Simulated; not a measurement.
# λ, α²F and ρ(T) of CdAg in the L10 ordering, part 3 of 4

Question: is the lattice of CdAg in the L10 ordering stable, and if so, what are its coupling constant and resistivity?

DFT PBE, scalar-relativistic, plane waves, PAW.

So far, coupling constant λ: step 5 (coupling and resistivity: q 2×2×1, k 6×6×4, scattering 8×8×8) 0.244; step 6 (k-mesh 8×8×6, scattering mesh 12×12×8, q mesh 2×2×2) 0.320. Also resistivity at 300 K (μΩ cm): step 5 3.98; step 6 5.57. The relaxed cell has a = 3.162, c = 3.888 Å (conventional setting).

The structure was built from a prototype and need not be the compound's stable phase.

## Step 7: Resistivity: cutoff 250 eV, Fermi–Dirac smearing of 0.15 eV

Input file input.yaml:

```yaml
crystal:
  lattice:
    - [3.1617800496, 0.0, 0.0]
    - [0.0, 3.1617800496, 0.0]
    - [0.0, 0.0, 3.8875370369]
  atoms:
    - { symbol: Ag, position: [0.0, 0.0, 0.0] }
    - { symbol: Cd, position: [0.5, 0.5, 0.5] }
kpoints:
  mp_grid: { grid: [6, 6, 4] }
hamiltonian:
  xc: pbe
scf:
  occupations: { method: fermi_dirac, width: 0.15 }
output:
  eigenvalues: true
basis:
  ecutwfc: 250.0
phonons:
  method: dfpt
  qmesh: [2, 2, 1]
  temperatures: { t_max: 1000, t_step: 50 }
  qpath:
    path:
      - [[0.0, 0.0, 0.0], [0.0, 0.5, 0.0], [0.5, 0.5, 0.0], [0.0, 0.0, 0.0], [0.0, 0.0, 0.5], [0.0, 0.5, 0.5], [0.5, 0.5, 0.5], [0.0, 0.0, 0.5]]
      - [[0.0, 0.5, 0.0], [0.0, 0.5, 0.5]]
      - [[0.5, 0.5, 0.0], [0.5, 0.5, 0.5]]
    npoints: 10
  electrical_resistivity:
    mesh: [8, 8, 8]
    temperatures: [20.0, 50.0, 77.0, 100.0, 150.0, 200.0, 300.0, 400.0, 600.0, 800.0]
  electron_occupations: "off"
```

Command:

```bash
> dft run input.yaml --threads 4 --pin off --max-ram 8192MiB --backend cpu --events-out ev --progress --plain --runs-dir out
```

Numbers of over 12 decimals in the logs are rounded to 6 here.

Output:

```text
Warning: basis.ecutwfc = 250 eV is below the records' recommended 420 eV, and the density's cutoff is lower with it unless basis.ecutrho_ratio is high enough to keep the records' density cutoff: compare with a run at a higher cutoff
[...]
Crystal: 2 atoms, lattice volume = 38.863 Å³
Basis set: ecut = 250 eV, 347 PW (Γ), exchange–correlation on 36×36×48 points (8 copies of the dense FFT grid, shifted against one another)
Bands: 24, of which v1, the nominal top of the filled ones, is band 20 counted from 1 (19 counted from 0)
Symmetry: 16 space group operations
k-points: 30 of 144
[...]
SCF iter   1: F=—  HF=-15842.383766 eV  |F-HF|=—  |Δ(HF+E_count)|=         —  Δρ=3.87e-2  dr2=2.30e-1  ethr=1.77e-3  ⟨swp⟩=3.9  Hψ=2523  notcnv=0
[...]
SCF iter  11: F=-15842.278021 eV  HF=-15842.278021 eV  |F-HF|=0.00e0  |Δ(HF+E_count)|=  1.82e-12  Δρ=5.83e-8  dr2=1.33e-12  ethr=1.00e-12  ⟨swp⟩=4.4  Hψ=2379  notcnv=0
SCF 1 converged in 11 iterations: F = -15842.278021 eV  dr2 = 1.33e-12
[...]
SCF iter   1: F=—  HF=-15842.383766 eV  |F-HF|=—  |Δ(HF+E_count)|=         —  Δρ=3.87e-2  dr2=2.30e-1  ethr=1.77e-3  ⟨swp⟩=3.9  Hψ=2523  notcnv=0
[...]
SCF iter  11: F=-15842.278021 eV  HF=-15842.278021 eV  |F-HF|=5.46e-12  |Δ(HF+E_count)|=  1.82e-12  Δρ=5.83e-8  dr2=1.35e-12  ethr=1.00e-12  ⟨swp⟩=2.0  Hψ=1396  notcnv=0
SCF 2 converged in 11 iterations: F = -15842.278021 eV  dr2 = 1.35e-12
[...]
SCF converged after 11 iterations
Free energy (F): -15842.278021 eV
[...]
Internal energy: -15842.246746 eV  (E = F + TS)
E sigma→0 (E₀):  -15842.262384 eV
Entropy (-TS):   -0.031275 eV (-15.638 meV/atom)
Fermi energy:    15.846029 eV
[...]
--- Band table (eV; the first three rows and the last of 30) ---
  k-point 0: bands = [... 16 lower, 11.3816, 11.3816, 11.5868, 17.5608, 21.7507, 22.7144, 22.7144, 27.9012]
  k-point 1: bands = [... 16 lower, 11.2869, 11.2869, 11.5795, 14.3940, 23.8944, 23.8944, 26.2094, 27.9624]
  k-point 2: bands = [... 16 lower, 11.1411, 11.1411, 11.5831, 11.8636, 26.4847, 26.4847, 27.2910, 27.2910]
  k-point 29: bands = [... 16 lower, 11.4307, 11.9894, 18.3067, 19.4283, 19.4283, 19.7681, 19.7681, 20.3702]
[...]
ASR residual: 1.840e-4 → 0.000e0 eV/Å²; symmetrization residual: 6.693e-8 eV/Å²
  ASR residual per site (eV/Å²): 1.84e-4 1.37e-4
  Γ frequencies (cm⁻¹): 0.00 0.00 0.00 131.37 131.37 169.41
--- Phonons (arbitrary-q DFPT): 3 irreducible q on the 2×2×1 mesh ---
[...]
interpolated dispersion: 93 rows × 6 modes
[...]
--- Electrical resistivity: potentials and phonons of a 2×2×1 supercell ---
[...]
at the Fermi level of each mesh (of a tensor a third of its trace):
[...]
8×8×8                     0.2727              8.3830    0.1714    0.1634          12.043
          4×4×4                     0.2569              7.1768    0.1520    0.1553          12.679
  resistivity on the deck's mesh, µΩ·cm:
[...]
20.00     8.9179e-3              no     9.2531e-3     9.2531e-3     8.2476e-3       1.5233e-2         9.9101e-3
     50.00     2.1579e-1              no     2.2707e-1     2.2707e-1     1.9324e-1       2.4920e-1         2.2100e-1
     77.00     5.1600e-1              no     5.4833e-1     5.4833e-1     4.5132e-1       5.4265e-1         5.3450e-1
    100.00     7.7053e-1              no     8.2160e-1     8.2160e-1     6.6840e-1       7.9043e-1         8.0260e-1
    150.00      1.2940e0              no      1.3833e0      1.3833e0      1.1152e0        1.3075e0          1.3538e0
    200.00      1.7936e0              no      1.9190e0      1.9190e0      1.5428e0        1.8065e0          1.8792e0
    300.00      2.7656e0              no      2.9601e0      2.9601e0      2.3766e0        2.7816e0          2.9003e0
    400.00      3.7245e0              no      3.9864e0      3.9864e0      3.2006e0        3.7451e0          3.9068e0
    600.00      5.6331e0              no      6.0277e0      6.0277e0      4.8440e0        5.6643e0          5.9088e0
    800.00      7.5427e0              no      8.0681e0      8.0681e0      6.4920e0        7.5857e0          7.9103e0
[...]
vibrations of 4 cells: unjudged by the run; compare a larger repeat
[...]
```

Run time: 22 s. Hardware: 4 threads of Arm Neoverse V2, shared host; peak memory 0.54 GiB; 80 s of CPU time.

This step gave:

* zero point energy: 0.03991 eV/cell
* highest frequency, solved or plainly interpolated: 169.4 cm⁻¹
* Debye temperature (second moment): 206 K
* resistivity at 300 K: 2.766 μΩ cm, mean of the axes
* coupling constant λ: 0.1714
* density of states at the Fermi level: 0.2727 states/eV a spin and cell
* log mean phonon energy ħω_log: 12.04 meV
* transport coupling constant λ_tr: 0.1643, 0.1643, 0.1615 (xx, yy, zz)
* Drude plasma energy: 8.078, 8.078, 8.963 eV (xx, yy, zz)
* resistivity times mean free path: 10.68, 10.68, 8.743 × 10⁻¹⁶ Ω m² (xx, yy, zz)
* second-moment phonon energy ħω₂: 13.11 meV, from the broadened α²F curve
* coupling λ by branch: 0.0356, 0.0332, 0.0323, 0.0222, 0.0233, 0.0248 (branches by rank of frequency)

Phonon-limited, linearised Boltzmann equation on a 8x8x8 mesh. Table of resistivity by temperature; values in μΩ cm:

```tsv
temperature (K)	along x	along z
20	0.00925	0.00825
50	0.227	0.193
77	0.548	0.451
100	0.822	0.668
150	1.38	1.11
200	1.92	1.54
300	2.96	2.38
400	3.99	3.20
600	6.03	4.84
800	8.07	6.49
```

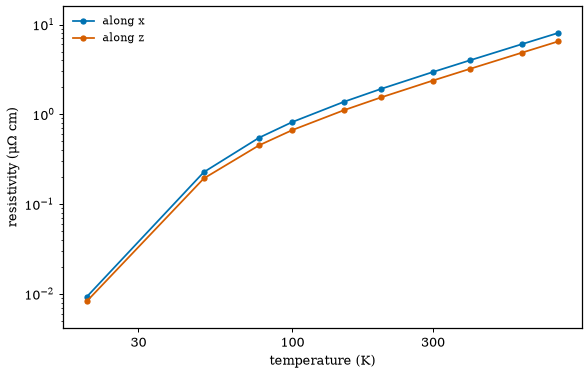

Resistivity against temperature.

By its own test the run is not converged in the mesh. λ = 0.171 and 2.77 μΩ cm at 300 K, against 0.244 and 3.98 in the run with q 2×2×1, k 6×6×4, scattering 8×8×8 (-29.8 % and -30.5 %). N(E_F) moves by -0.4 % and the coupling-weighted phonon energy by +18.9 %; λ goes as N/ω², which would give -29.5 % if the matrix elements stayed. The run's own test puts 91 % between its two finest meshes on the component of the resistivity at 300 K that moves most, more than that change; on the next coarser mesh the mean ρ changes by -29.8 % between the two runs, against -30.5 % on the finest. By the run's own test λ moves by 11 % between its two finest scattering meshes.

## Step 8: Coupling and resistivity: mass of Cd set to 123.655 u

In the harmonic theory a mass change moves the frequencies and leaves λ of an element unchanged.

input.yaml, as its differences from that of step 7:

```diff
@@ -13,7 +13,5 @@
 scf:
-  occupations: { method: fermi_dirac, width: 0.15 }
+  occupations: { method: methfessel_paxton, width: 0.2 }
 output:
   eigenvalues: true
-basis:
-  ecutwfc: 250.0
 phonons:
@@ -32 +30,2 @@
   electron_occupations: "off"
+  masses: [{ species: Cd, mass: 123.655 }]
```

Output:

```text
[...]
Crystal: 2 atoms, lattice volume = 38.863 Å³
Basis set: ecut = 420 eV, 781 PW (Γ), exchange–correlation on 48×48×54 points (8 copies of the dense FFT grid, shifted against one another)
Bands: 24, of which v1, the nominal top of the filled ones, is band 20 counted from 1 (19 counted from 0)
Symmetry: 16 space group operations
k-points: 30 of 144
[...]
SCF iter   1: F=—  HF=-15845.133938 eV  |F-HF|=—  |Δ(HF+E_count)|=         —  Δρ=1.30e-3  dr2=8.63e-4  ethr=1.77e-3  ⟨swp⟩=4.7  Hψ=2633  notcnv=0
[...]
SCF iter   8: F=-15845.134432 eV  HF=-15845.134432 eV  |F-HF|=1.82e-12  |Δ(HF+E_count)|=  8.19e-11  S|Δr|=    0.00e0  Δρ=1.26e-7  dr2=1.90e-12  ethr=1.00e-12  ⟨swp⟩=4.7  Hψ=3263  notcnv=0
SCF 1 converged in 8 iterations: F = -15845.134432 eV  dr2 = 1.90e-12
[...]
SCF iter   1: F=—  HF=-15845.133938 eV  |F-HF|=—  |Δ(HF+E_count)|=         —  Δρ=1.30e-3  dr2=8.63e-4  ethr=1.77e-3  ⟨swp⟩=4.7  Hψ=2633  notcnv=0
[...]
SCF iter   8: F=-15845.134432 eV  HF=-15845.134432 eV  |F-HF|=0.00e0  |Δ(HF+E_count)|=  8.19e-11  S|Δr|=    0.00e0  Δρ=1.26e-7  dr2=1.90e-12  ethr=1.00e-12  ⟨swp⟩=1.8  Hψ=1905  notcnv=0
SCF 2 converged in 8 iterations: F = -15845.134432 eV  dr2 = 1.90e-12
[...]
SCF converged after 8 iterations
[...]
Free energy (F): -15845.134432 eV
[...]
Internal energy: -15845.135104 eV  (E = F + TS)
E sigma→0 (E₀):  -15845.134600 eV
Entropy (-TS):   0.000673 eV (0.336 meV/atom)
Fermi energy:    15.759762 eV
[...]
--- Band table (eV; the first three rows and the last of 30) ---
  k-point 0: bands = [... 16 lower, 11.5702, 11.5702, 11.7369, 17.5230, 21.7660, 22.6372, 22.6372, 27.8655]
  k-point 1: bands = [... 16 lower, 11.3934, 11.3934, 11.7092, 14.3594, 23.7621, 23.7621, 26.0799, 27.9157]
  k-point 2: bands = [... 16 lower, 11.2251, 11.2251, 11.6814, 11.9157, 26.3120, 26.3120, 27.1127, 27.1127]
  k-point 29: bands = [... 16 lower, 11.6133, 12.1323, 18.2976, 19.3862, 19.3862, 19.7119, 19.7119, 20.3344]
[...]
ASR residual: 3.609e-5 → 0.000e0 eV/Å²; symmetrization residual: 3.478e-7 eV/Å²
  ASR residual per site (eV/Å²): 2.07e-5 3.61e-5
  Γ frequencies (cm⁻¹): 0.00 0.00 0.00 99.52 99.52 133.18
--- Phonons (arbitrary-q DFPT): 3 irreducible q on the 2×2×1 mesh ---
[...]
interpolated dispersion: 93 rows × 6 modes
[...]
--- Electrical resistivity: potentials and phonons of a 2×2×1 supercell ---
[...]
at the Fermi level of each mesh (of a tensor a third of its trace):
[...]
8×8×8                     0.2739              8.3967    0.2441    0.2342           9.974
          4×4×4                     0.2589              7.2069    0.2177    0.2215          10.525
  resistivity on the deck's mesh, µΩ·cm:
[...]
20.00     2.1643e-2              no     2.2949e-2     2.2949e-2     1.9030e-2       3.5591e-2         2.3396e-2
     50.00     3.8996e-1              no     4.1583e-1     4.1583e-1     3.3821e-1       4.2852e-1         3.9804e-1
     77.00     8.2372e-1              no     8.8287e-1     8.8287e-1     7.0544e-1       8.4921e-1         8.4934e-1
    100.00      1.1766e0              no      1.2632e0      1.2632e0      1.0033e0        1.1954e0          1.2177e0
    150.00      1.9034e0              no      2.0462e0      2.0462e0      1.6179e0        1.9185e0          1.9756e0
    200.00      2.6046e0              no      2.8009e0      2.8009e0      2.2119e0        2.6209e0          2.7059e0
    300.00      3.9803e0              no      4.2807e0      4.2807e0      3.3795e0        4.0025e0          4.1375e0
    400.00      5.3441e0              no      5.7467e0      5.7467e0      4.5388e0        5.3733e0          5.5560e0
    600.00      8.0652e0              no      8.6700e0      8.6700e0      6.8557e0        8.1096e0          8.3847e0
    800.00      1.0790e1              no      1.1595e1      1.1595e1      9.1801e0        1.0851e1          1.1216e1
[...]
vibrations of 4 cells: unjudged by the run; compare a larger repeat
[...]
```

The job ended after 30 s (4 threads; peak memory 0.61 GiB; 1.8 min of CPU time).

This step gave:

```yaml
zero_point_energy: 0.03233 eV/cell
highest_frequency_solved_or_plainly_interpolated: 133.8 cm⁻¹
debye_temperature_second_moment: 166 K
resistivity_at_300_k: 3.98 μΩ cm, mean of the axes
coupling_constant_lambda: 0.2441
density_of_states_at_the_fermi_level: 0.2739 states/eV a spin and cell
log_mean_phonon_energy_omega_log: 9.974 meV
transport_coupling_constant_lambda_tr: 0.2368, 0.2368, 0.2289 (xx, yy, zz)
drude_plasma_energy: 8.092, 8.092, 8.976 eV (xx, yy, zz)
resistivity_times_mean_free_path: 10.63, 10.63, 8.714 × 10⁻¹⁶ Ω m² (xx, yy, zz)
second_moment_phonon_energy_omega: 10.74 meV, from the broadened α²F curve
coupling_lambda_by_branch: 0.0479, 0.0465, 0.0471, 0.0336, 0.0339, 0.0352 (branches by rank of frequency)
```

Some points of the scattering mesh along the symmetry lines, up to three branches each (those of largest λ), at most 39 rows; the frequencies are those of the scattering step, which can differ from the solved and plainly interpolated ones; single rows converge slowly. Mode couplings:

```tsv
q1	q2	q3	branch	ħω (meV)	λ_q	half width (meV)
0	0.5	0	3	10.47	0.0395	0.00373
0	0.5	0	5	12.33	0.0652	0.00853
0	0.5	0	6	14.45	0.109	0.0196
0.5	0.5	0	1	7.05	0.0259	0.00111
0.5	0.5	0	2	7.05	0.0259	0.00111
0.5	0.5	0	5	16.59	0.0255	0.00603
0	0	0.125	1	2.4	0.035	1.74e-4
0	0	0.125	2	2.4	0.035	1.74e-4
0	0	0.125	3	3.21	0.106	9.46e-4
0	0.125	0.5	3	9.55	0.037	0.0029
0	0.125	0.5	4	9.58	0.0431	0.0034
0	0.125	0.5	5	11.16	0.0385	0.00412
0.125	0.5	0.5	1	9.32	0.0514	0.00384
0.125	0.5	0.5	2	9.44	0.0636	0.00488
0.125	0.5	0.5	4	11.02	0.049	0.00512
0.375	0.375	0.5	3	11.66	0.0539	0.00631
0.375	0.375	0.5	5	12.95	0.0588	0.00849
0.375	0.375	0.5	6	12.95	0.0588	0.00849
0	0.5	0.125	4	10.87	0.0369	0.00375
0	0.5	0.125	5	12.33	0.046	0.00602
0	0.5	0.125	6	14.45	0.0791	0.0142
0.5	0.5	0	1	7.05	0.0259	0.00111
0.5	0.5	0	2	7.05	0.0259	0.00111
0.5	0.5	0	5	16.59	0.0255	0.00603
0.5	0.5	0.5	3	12.02	0.0471	0.00586
0.5	0.5	0.5	4	12.02	0.0471	0.00586
0.5	0.5	0.5	5	13.42	0.0455	0.00706
```

By its own test the run is not converged in the mesh. λ = 0.244 and 3.98 μΩ cm at 300 K, against 0.244 and 3.98 in the run with q 2×2×1, k 6×6×4, scattering 8×8×8 (+0.0 % and +0.1 %). By the run's own test λ moves by 11 % between its two finest scattering meshes.

## Step 9: Coupling and resistivity: q 3×3×2, k 9×9×8, scattering 12×12×12

The next rung changes the q mesh, which sets the reach of the force constants and couplings; the k mesh of the density and its response; the scattering mesh, which samples the Fermi surface; the phonon self-energy between the q points, now taken in.

input.yaml, the sections that differ from step 8:

```yaml
kpoints:
  mp_grid: { grid: [9, 9, 8] }
phonons:
  method: dfpt
  qmesh: [3, 3, 2]
  temperatures: { t_max: 1000, t_step: 50 }
  qpath:
    path:
      - [[0.0, 0.0, 0.0], [0.0, 0.5, 0.0], [0.5, 0.5, 0.0], [0.0, 0.0, 0.0], [0.0, 0.0, 0.5], [0.0, 0.5, 0.5], [0.5, 0.5, 0.5], [0.0, 0.0, 0.5]]
      - [[0.0, 0.5, 0.0], [0.0, 0.5, 0.5]]
      - [[0.5, 0.5, 0.0], [0.5, 0.5, 0.5]]
    npoints: 10
  electrical_resistivity:
    mesh: [12, 12, 12]
    temperatures: [20.0, 50.0, 77.0, 100.0, 150.0, 200.0, 300.0, 400.0, 600.0, 800.0]
# crystal, hamiltonian, scf, output: as in step 8
```

Output:

```text
[...]
Crystal: 2 atoms, lattice volume = 38.863 Å³
Basis set: ecut = 420 eV, 781 PW (Γ), exchange–correlation on 48×48×54 points (8 copies of the dense FFT grid, shifted against one another)
Bands: 24, of which v1, the nominal top of the filled ones, is band 20 counted from 1 (19 counted from 0)
Symmetry: 16 space group operations
k-points: 75 of 648
[...]
600.00      1.0507e1              no      1.0663e1      1.0663e1      1.0194e1        1.0694e1          1.0223e1
    800.00      1.4015e1              no      1.4226e1      1.4226e1      1.3591e1        1.4266e1          1.3640e1
[...]
vibrations of 18 cells: unjudged by the run; compare a larger repeat
[...]
at the force constants' own smearing the fine mesh and the k-points of their solves give squared frequencies that differ by 12.4 % of the larger at the most, at (0, 0.3333, -0.5)
[key lines of the parts left out:]
SCF converged after 10 iterations
Free energy (F): -15845.140021 eV
Fermi energy:    15.778339 eV
```

The job ended after 7.2 min (4 threads; peak memory 3.7 GiB; 28 min of CPU time).

Numbers from this step:

```yaml
highest_frequency_solved_or_plainly_interpolated: 148.1 cm⁻¹
debye_temperature_second_moment: 172 K
resistivity_at_300_k: 5.22 μΩ cm, mean of the axes
coupling_constant_lambda: 0.318
density_of_states_at_the_fermi_level: 0.2712 states/eV a spin and cell
log_mean_phonon_energy_omega_log: 7.983 meV
transport_coupling_constant_lambda_tr: 0.3136, 0.3136, 0.3374 (xx, yy, zz)
drude_plasma_energy: 8.341, 8.341, 8.816 eV (xx, yy, zz)
resistivity_times_mean_free_path: 10.11, 10.11, 9.176 × 10⁻¹⁶ Ω m² (xx, yy, zz)
second_moment_phonon_energy_omega: 9.925 meV, from the broadened α²F curve
coupling_lambda_by_branch: 0.0928, 0.0596, 0.0559, 0.043, 0.0358, 0.0309 (branches by rank of frequency)
```

(Continued in part 4 of 4.)

[Logs are printed without paths, hosts, clocks, repeated set-up lines and the standing remarks that a program may print on its own settings, such as how far it seeks lower states.]

[Hosts, paths, dates, database ids (printed as entryN), source tags and the programs' standing remarks are cut or masked in the printed files.]
